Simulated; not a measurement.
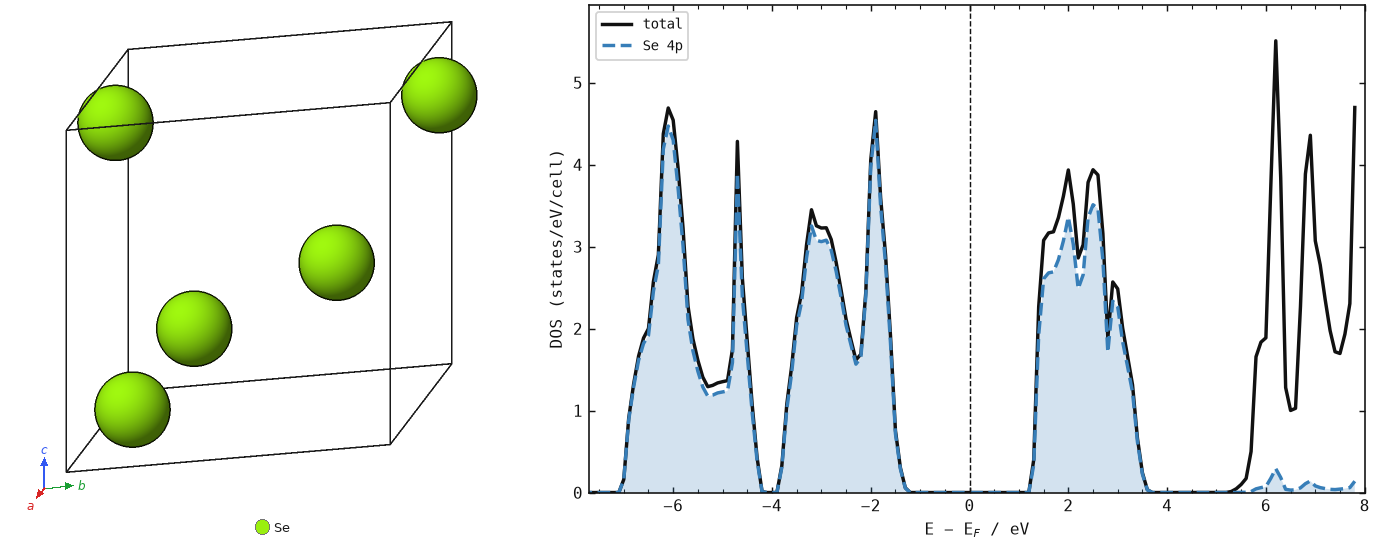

Density of states, beside the structure. Energies are counted from the Fermi level. The partial curves are projected on Löwdin-orthogonalised atomic shells; they sum to less than the total at higher energies, where shells without a projector contribute.

Structure: Se, space group P3_121 (No. 152), 3 atoms in the cell, trigonal type.

Method: DFT HSE06, scalar-relativistic, plane waves, PAW, no spin polarisation, 4×4×4 k mesh, 600 eV cutoff.

Question: Is there a gap at the Fermi level, and how wide?

Answer: There is a gap; over the k points computed it is 2.33 eV.

Question: How wide is the upper valence band?

Answer: The upper group of valence states starts about 5.8 eV under the valence-band top (which lies at −1.2 eV on this axis), with a gap beneath it; it holds about 12 electrons a cell.

Question: Which states form the band edges?

Answer: By projected weight, the top eV of the valence band is Se 4p almost alone; the bottom eV of the conduction band is Se 4p almost alone.

Cost: the HSE06 single point behind this (3 atoms in its input) took 2.8 min of wall time on 4 threads (processor not recorded). The program was a development build.
